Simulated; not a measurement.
CH5BO2 and related structures: several calculations on one system

**1. Relaxation**

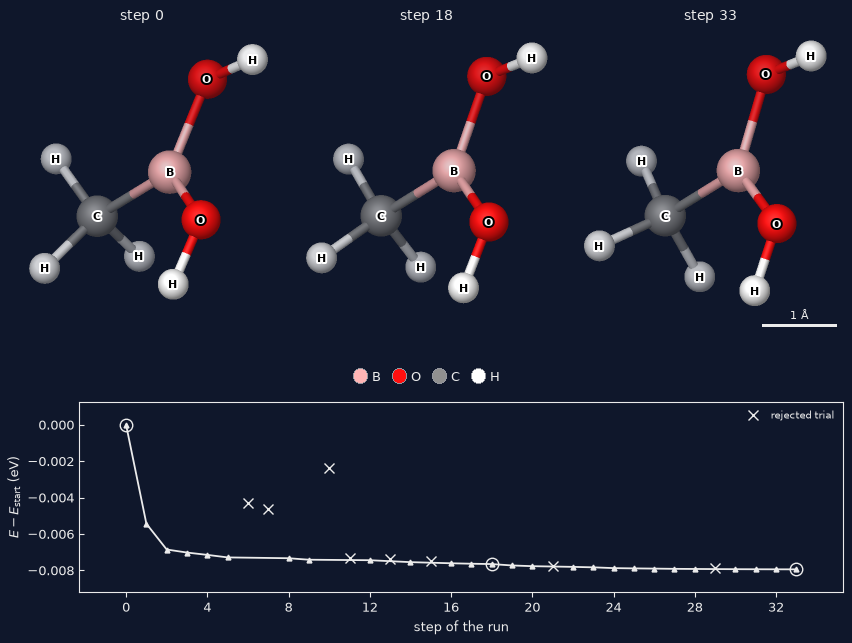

Frames of a relaxation of CH₅BO₂, marked on the history of the run. A ball-and-stick model, seen from a free direction.

It is one of the separated products of a reaction.

Theory: RKS PBE0-D4/def2-TZVP. Set-up: force threshold 0.005 eV/Å; at most 200 steps.

**Describe the path.**

An H atom moves most after the best rigid fit: 0.37 Å. Largest moves by element: H 0.37 Å, O 0.16 Å, B 0.02 Å, C 0.01 Å. Among the contacts that change: B–O 1.374 → 1.362 Å, B–C 1.566 → 1.571 Å. Among other motions, groups turn about B–C by about 25°. Over 25 accepted moves (33 points after the start) the energy falls by 0.008 eV. Largest force component: 0.68 eV/Å at the start, 0.0046 eV/Å at the end. The line search rejected the trial steps at points 6, 7, 10, 11, 13, 15, 21, 29 of the run, counted from 0. The forces were under the threshold at step 4 (counted from 0), but the run went on from there. Cost: 31 s on 8 threads of Arm Neoverse V1 (shared host). From step 0 to 18: an H atom moves most (0.18 Å), energy −0.008 eV. From step 18 to 33: H atoms move most (0.18 Å), energy 0.000 eV.

| step | E − E(0), eV | largest force component, eV/Å | note |
| --- | --- | --- | --- |
| 0 | 0.0000 | 0.6763 |  |
| 1 | -0.0054 | 0.3088 |  |
| 2 | -0.0068 | 0.0333 |  |
| 3 | -0.0070 | 0.0335 |  |
| 4 | -0.0071 | 0.0047 |  |
| 5 | -0.0073 | 0.0202 |  |
| 6 | -0.0043 | 0.2686 | rejected |
| 7 | -0.0046 | 0.2763 | rejected |
| 8 | -0.0073 | 0.0056 |  |
| 9 | -0.0074 | 0.0095 |  |
| 10 | -0.0024 | 0.2871 | rejected |
| 11 | -0.0073 | 0.0637 | rejected |
| 12 | -0.0074 | 0.0039 |  |
| 14 | -0.0075 | 0.0144 |  |
| 15 | -0.0075 | 0.0566 | rejected |
| 16 | -0.0076 | 0.0136 |  |
| 17 | -0.0076 | 0.0259 |  |
| 18 | -0.0076 | 0.0239 |  |
| 20 | -0.0078 | 0.0315 |  |
| 21 | -0.0077 | 0.0371 | rejected |
| 22 | -0.0078 | 0.0194 |  |
| 23 | -0.0078 | 0.0147 |  |
| 25 | -0.0079 | 0.0208 |  |
| 26 | -0.0079 | 0.0143 |  |
| 27 | -0.0079 | 0.0002 |  |
| 28 | -0.0079 | 0.0101 |  |
| 29 | -0.0078 | 0.0356 | rejected |
| 31 | -0.0079 | 0.0071 |  |
| 32 | -0.0079 | 0.0055 |  |
| 33 | -0.0079 | 0.0046 |  |

**2. Relaxation**

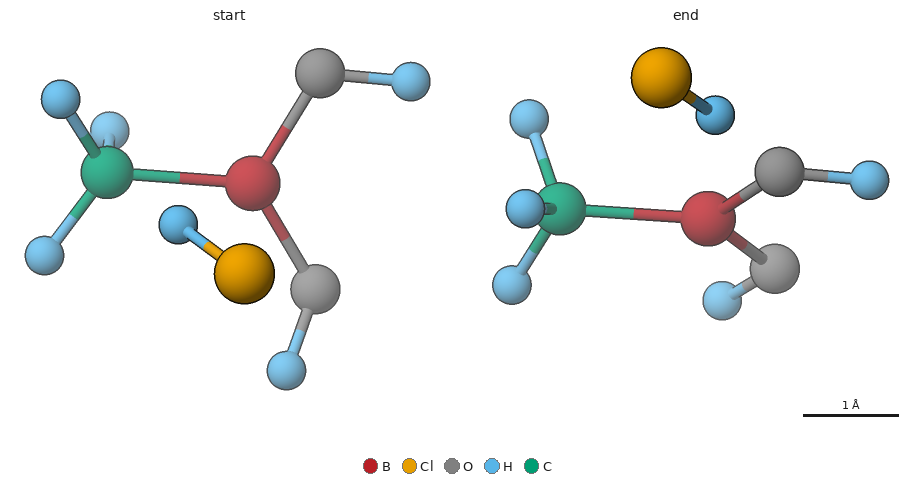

The structure of CH6BClO2 (started from a transition state, displaced along its imaginary mode) before (left) and after (right) a relaxation, at one scale.

Style: ball-and-stick. Shown at a tilt.

These are results of RKS PBE0-D4/def2-TZVP, not measurements. Settings: force threshold 0.005 eV/Å; at most 200 steps.

Q: Summarise the run.

A: The Cl atom moves most after the best rigid fit: 2.37 Å. Largest moves by element: Cl 2.37 Å, H 1.93 Å, O 1.21 Å, C 0.47 Å, B 0.43 Å. Near-neighbour distances that change, for instance: C–H 1.596 → 3.178 Å, B–Cl 2.610 → 4.030 Å, B–H 1.679 → 2.830 Å, B–O 1.397 → 1.365 Å. Among the angles between lasting bonds that change: B–C–H 86.1° → 109.4°, B–C–H 122.7° → 112.0°, B–C–H 122.3° → 112.9°. Among other motions, groups turn about B–O by about 40°. The energy falls by 1.223 eV in 48 accepted moves (51 points after the start). Largest force component: 2.3 eV/Å at the start, 0.0029 eV/Å at the end. The line search rejected the trial steps at points 11, 40, 50 of the run, counted from 0. The forces were under the threshold at step 33 (counted from 0), but the run went on from there. The run took 96 s on 8 threads of Arm Neoverse V1, on a shared host.

**3. Reaction**

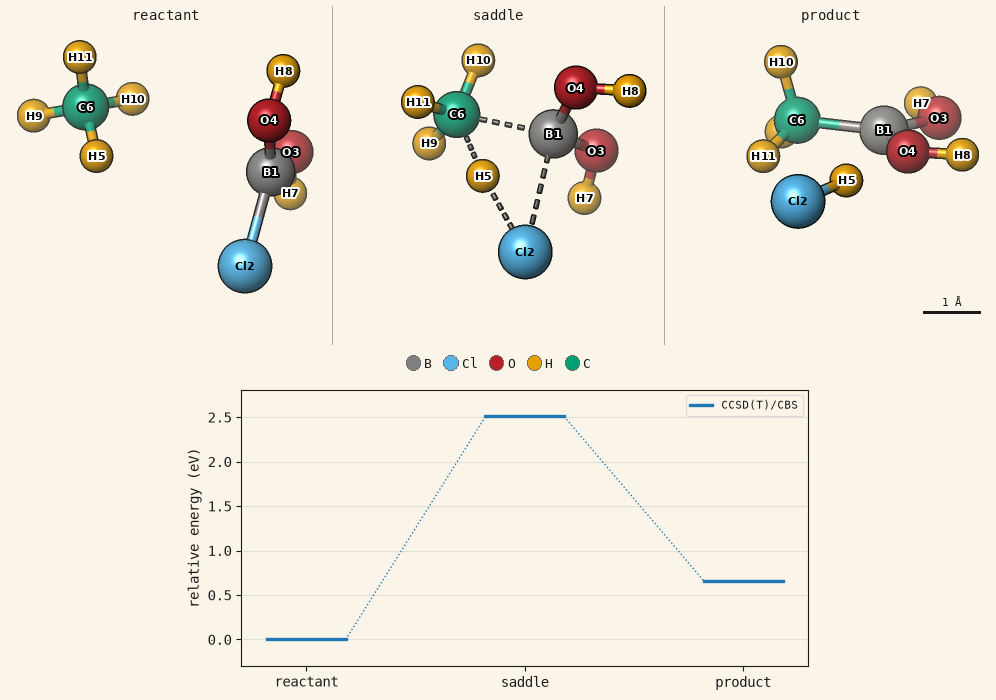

A reaction step of CH6BClO2, with its energy diagram. Style: ball-and-stick. Shown at a tilt. Dashed sticks mark bonds that form or break.

Stationary points at PBE0-D4/def2-TZVP, single-point energies with CCSD(T)/CBS (def2-TZVPP where no basis is named). The energies are electronic, without zero-point or thermal terms, and both ends are the minima reached downhill from the saddle, with any fragments still in contact. CCSD(T)/CBS stands for a frozen-core estimate: MP2 correlation extrapolated from def2-TZVPP and def2-QZVPP, CCSD(T) minus MP2 from the smaller set.

> What happens, and what does it cost?

Counted by bonded pieces, the reactant holds BH₂ClO₂ + CH₄ and the product holds CH₅BO₂ + HCl. From the reactant over the saddle to the product, bonds form: B1–C6 (3.54 → 1.77 → 1.57 Å), Cl2–H5 (3.30 → 1.66 → 1.30 Å). Bonds break: B1–Cl2 (1.77 → 2.32 → 4.03 Å), H5–C6 (1.09 → 1.32 → 3.18 Å). The saddle has one imaginary mode, 845i cm⁻¹. With CCSD(T)/CBS the barrier is 2.51 eV from the reactant and 1.85 eV from the product, and the product lies 0.66 eV above the reactant.
